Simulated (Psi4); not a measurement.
# [CF3]− (SMILES F[C-](F)F): OMP2/cc-pVTZ (density fitting for correlation)

What is the energy change on altering one bond length of [CF3]− at OMP2/cc-pVTZ (density fitting for correlation)? 

The results are computed with Psi4 1.11.

**1. The structure to begin with**

[CF3]− has 4 atoms, charge -1, and is taken as a singlet. SMILES: `F[C-](F)F`. Geometry: relaxed at PBE0-D4/def2-TZVPD.

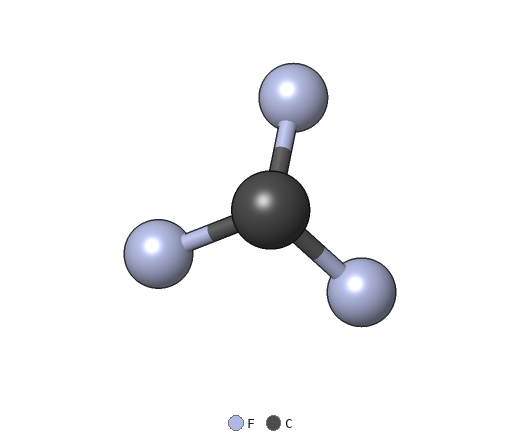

Viewed from a chosen angle; fluorine light blue, carbon dark grey.

**2. The energy at OMP2/cc-pVTZ (density fitting for correlation)**

Input file cf3.xyz:

```xyz
4
CF3
F     -1.222100     0.038800     0.331900
C     -0.066700    -0.100500    -0.481500
F      0.670200    -1.034400     0.293700
F      0.618700     1.096100    -0.144200
```

Input file job.py:

```python
import psi4

psi4.set_memory(1600000000)
psi4.set_num_threads(1)
psi4.set_output_file('run.log', False)

with open('cf3.xyz') as f:
    atoms = ''.join(f.readlines()[2:])
mol = psi4.geometry('-1 1\n' + atoms + 'symmetry c1\nno_reorient\nno_com')

options = {'basis': 'cc-pVTZ', 'reference': 'rhf', 'puream': True, 'e_convergence': 1e-09, 'd_convergence': 1e-08, 'scf_type': 'pk', 'num_frozen_docc': 4}
psi4.set_options(options)

energy_value = psi4.energy("omp2")
print('E =', round(energy_value, 9))
```

Launch:

```sh
$ python job.py
```

run.log, shortened:

```text
[...]
  Running in c1 symmetry.
[...]
  Nuclear repulsion =  119.483227598376715
[...]
  Multiplicity = 1
[...]
  Nalpha       = 17
  Nbeta        = 17
[...]
    Number of basis functions: 120
[...]
   @RHF iter   1:  -336.19220045861920   -1.05462e+00   3.96152e-03 DIIS/ADIIS
[...]
   @RHF iter  11:  -336.26308724082486   -5.74119e-12   7.02872e-09 DIIS
[...]
    Orbital Energies [Eh]
    ---------------------
    Doubly Occupied:
       1A    -26.039230     2A    -26.039162     3A    -26.039137
       4A    -11.146692     5A     -1.403055     6A     -1.320582
       7A     -1.320512     8A     -0.653895     9A     -0.496683
      10A     -0.496680    11A     -0.478186    12A     -0.415233
      13A     -0.415205    14A     -0.364797    15A     -0.364766
      16A     -0.357282    17A     -0.127095
[...]
  @RHF Final Energy:  -336.26308724082486
   => Energetics <=
    Nuclear Repulsion Energy =            119.4832275983767147
    One-Electron Energy =                -716.5362451341004544
    Two-Electron Energy =                 260.7899302948988520
    Total Energy =                       -336.2630872408248592
[...]
 Multipole Moments:
 ------------------------------------------------------------------------------------
     Multipole            Electronic (a.u.)      Nuclear  (a.u.)        Total (a.u.)
 ------------------------------------------------------------------------------------
 L = 1.  Multiply by 2.5417464519 to convert [e a0] to [Debye]
 Dipole X            :         -0.3303080            0.3798350            0.0495269
 Dipole Y            :         -0.4948242            0.5697524            0.0749282
 Dipole Z            :         -2.3717046            2.7280086            0.3563041
 Magnitude           :                                                    0.3674503
[...]
	Warning: cc_lambda option is changed to TRUE
	For this residual convergence, default PCG convergence is:     1.00e-07
[...]
	DF-MP2 Total Energy (a.u.)         :  -337.18137484895675
[...]
	DF-MP2 Total Energy (a.u.)         :  -337.19406621220060
[...]
	DF-OMP2 Total Energy (a.u.)        :  -337.19406621219349
[...]
```

Standard output:

```text
E = -337.194066212
```

It took 46 s on 1 thread of Intel Xeon Platinum 8259CL at 2.50GHz (Skylake/Cascade Lake), shared host; peak memory 0.61 GiB.

**3. The distorted shape**

Input file input.json:

```json
{
 "schema_name": "qcschema_input",
 "schema_version": 1,
 "molecule": {
  "schema_name": "qcschema_molecule",
  "schema_version": 2,
  "symbols": ["F", "C", "F", "F"],
  "geometry": [-2.51832651, 0.33805689, 0.40745141, -0.33493695, 0.07481804, -1.12965182, 1.26649445, -1.9547327, 0.55501256, 0.96028134, 2.33606432, -0.4922472],
  "molecular_charge": -1,
  "molecular_multiplicity": 1,
  "fix_symmetry": "c1",
  "fix_com": true,
  "fix_orientation": true
 },
 "driver": "energy",
 "model": {
  "method": "omp2",
  "basis": "cc-pVTZ"
 },
 "keywords": {
  "puream": true,
  "e_convergence": 1e-09,
  "d_convergence": 1e-08,
  "scf_type": "pk",
  "num_frozen_docc": 4
 }
}
```

Launch:

```sh
$ psi4 --qcschema input.json -n 1 --memory 1600MB
```

stdout, shortened:

```text
[...]
  Running in c1 symmetry.
[...]
  Nuclear repulsion =  114.046192860417179
[...]
  Multiplicity = 1
[...]
  Nalpha       = 17
  Nbeta        = 17
[...]
    Number of basis functions: 120
[...]
   @RHF iter   1:  -336.16037577917359   -1.29432e+00   4.30156e-03 DIIS/ADIIS
[...]
   @RHF iter  12:  -336.24649774139283   -1.01750e-11   5.94196e-09 DIIS
[...]
    Orbital Energies [Eh]
    ---------------------
    Doubly Occupied:
       1A    -26.066711     2A    -26.066634     3A    -25.990795
       4A    -11.183448     5A     -1.403659     6A     -1.342660
       7A     -1.259178     8A     -0.657521     9A     -0.496596
      10A     -0.486938    11A     -0.480604    12A     -0.421955
      13A     -0.385285    14A     -0.376323    15A     -0.338017
      16A     -0.337156    17A     -0.157303
[...]
  @RHF Final Energy:  -336.24649774139283
   => Energetics <=
    Nuclear Repulsion Energy =            114.0461928604171788
    One-Electron Energy =                -705.6838118273390137
    Two-Electron Energy =                 255.3911212255290479
    Total Energy =                       -336.2464977413928295
[...]
 Multipole Moments:
 ------------------------------------------------------------------------------------
     Multipole            Electronic (a.u.)      Nuclear  (a.u.)        Total (a.u.)
 ------------------------------------------------------------------------------------
 L = 1.  Multiply by 2.5417464519 to convert [e a0] to [Debye]
 Dipole X            :          4.5381513           -4.6335782           -0.0954269
 Dipole Y            :         -6.6345064            6.9234048            0.2888984
 Dipole Z            :          2.8170170           -2.5459600            0.2710570
 Magnitude           :                                                    0.4074807
[...]
	Warning: cc_lambda option is changed to TRUE
	For this residual convergence, default PCG convergence is:     1.00e-07
[...]
	DF-MP2 Total Energy (a.u.)         :  -337.17157803781129
[...]
	DF-MP2 Total Energy (a.u.)         :  -337.18646305012390
[...]
	DF-OMP2 Total Energy (a.u.)        :  -337.18646305012294
[...]
```

The result, in JSON:

```text
{
 "driver": "energy",
 "model": {
  "method": "omp2",
  "basis": "cc-pVTZ"
 },
 "success": true,
 "return_result": -337.18646305012294,
 "properties": {
  "calcinfo_nbasis": 120,
  "calcinfo_nmo": 120,
  "calcinfo_nalpha": 17,
  "calcinfo_nbeta": 17,
  "calcinfo_natom": 4,
  "nuclear_repulsion_energy": 114.04619286041718,
  "return_energy": -337.18646305012294,
  "scf_one_electron_energy": -705.683811827339,
  "scf_two_electron_energy": 255.39112122552905,
  "scf_dipole_moment": [-0.0954268978198698, 0.28889843657511705, 0.27105698805288236],
  "scf_total_energy": -336.24649774139283,
  "scf_iterations": 12,
  "mp2_singles_energy": 0.0,
  "mp2_doubles_energy": -0.9250802964184675,
  "mp2_correlation_energy": -0.9250802964184572,
  "mp2_total_energy": -337.1715780378113
 }
}
```

Run time: 44 s. Hardware: 1 thread of Intel Xeon Platinum 8259CL at 2.50GHz (Skylake/Cascade Lake), shared host; peak memory 0.62 GiB.

**4. Summary of results**

Level: OMP2/cc-pVTZ (density fitting for correlation), 4 core orbitals frozen.

| quantity | value |
| --- | --- |
| first shape: total energy | -337.19407 Eh |
| first shape: HOMO energy (Hartree–Fock orbitals) | -3.46 eV |
| first shape: LUMO energy (Hartree–Fock orbitals) | 14.03 eV |
| first shape: HOMO–LUMO gap (to an unbound level, set by the basis) | 17.49 eV |
| first shape: correlation energy (4 core orbitals frozen) | -931.0 mEh |
| distorted shape: total energy | -337.18646 Eh |
| distorted shape: HOMO energy (Hartree–Fock orbitals) | -4.28 eV |
| distorted shape: LUMO energy (Hartree–Fock orbitals) | 12.70 eV |
| distorted shape: HOMO–LUMO gap (to an unbound level, set by the basis) | 16.98 eV |
| distorted shape: correlation energy (4 core orbitals frozen) | -940.0 mEh |
| energy change with the C2–F3 bond stretched from 1.420 to 1.633 Å | 0.207 eV |

With the C2–F3 bond stretched from 1.420 to 1.633 Å the energy rises by 0.21 eV (20.0 kJ/mol). The first shape isn't relaxed at this level, so the change isn't measured from a minimum.
